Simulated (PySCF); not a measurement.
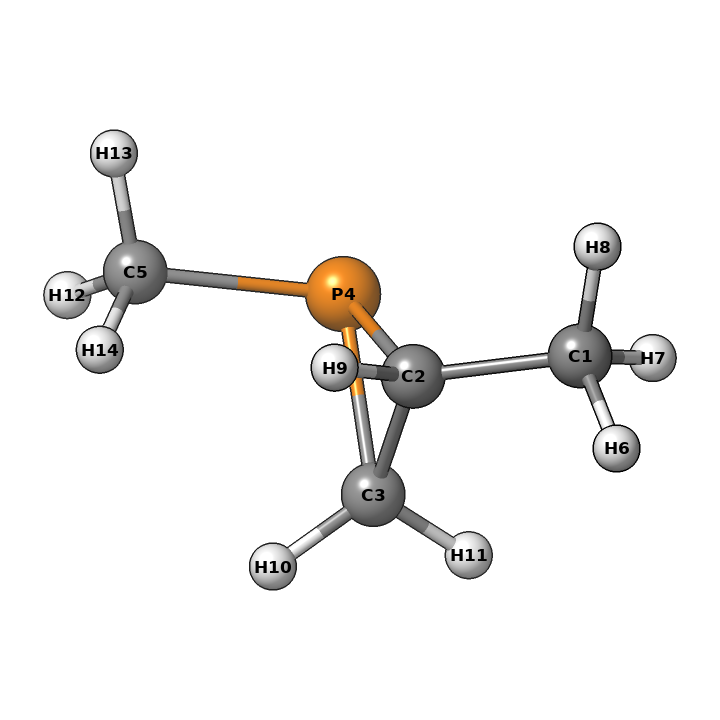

The computed structure is the end point of a GFN2-xTB optimisation. No frequency run is at hand to confirm it as a minimum. Level of theory: delta-SCF UKS SCAN, pcX-2 on the ionised atom, pcseg-1 elsewhere, spin-free X2C (PySCF 2.14.0).

Give the core-electron binding energies (to vacuum; p and d levels without spin–orbit splitting) of C1 1s, C2 1s, C3 1s, P4 1s, P4 2p, C5 1s.

| atom | level | binding energy (eV) |
| --- | --- | --- |
| C1 | 1s | 290.5 |
| C2 | 1s | 290.4 |
| C3 | 1s | 290.2 |
| P4 | 1s | 2149.4 |
| P4 | 2p | 136.1 |
| C5 | 1s | 290.3 |

The geometry is semi-empirical. Around P such bond lengths and angles can be off by a tenth of an ångström or more and by several degrees, and values that hang on the shape move with them.

The PySCF run behind this (14 atoms in its input) took 2.6 min on one thread (processor not recorded).
